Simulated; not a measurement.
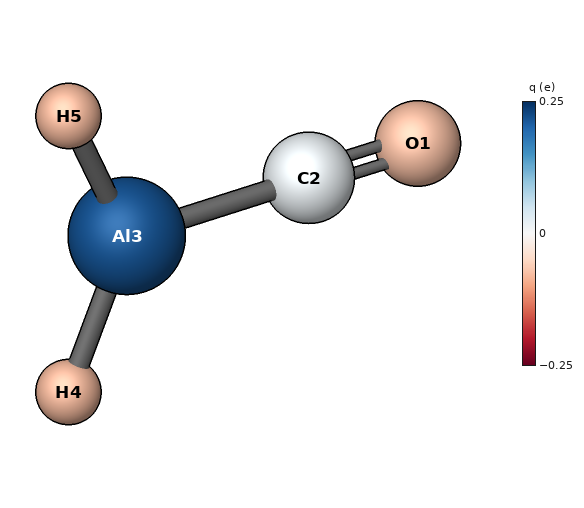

Atoms are coloured by their Mulliken charges. Charge 0, doublet. Computed geometry: PBE0-D4/def2-TZVP optimisation. No frequency run is at hand to confirm it as a minimum. Properties computed with UKS PBE0-D4/def2-TZVP.

**Which atom carries the highest charge (most positive or least negative)?**

Al3 (0.21 e).

**And the lowest?**

H4, H5 (−0.08 e).

Give the Mulliken charges atom by atom.

| atom | value (e) |
| --- | --- |
| O1 | −0.07 |
| C2 | 0.02 |
| Al3 | 0.21 |
| H4 | −0.08 |
| H5 | −0.08 |

Mulliken values depend strongly on the basis set and can even reverse the polarity of a bond.

The PBE0-D4/def2-TZVP relaxation behind this (5 atoms in its input) needed 21 s on 2 threads of Arm Neoverse V1. The host was shared, so the time is rough. The program was a development build.
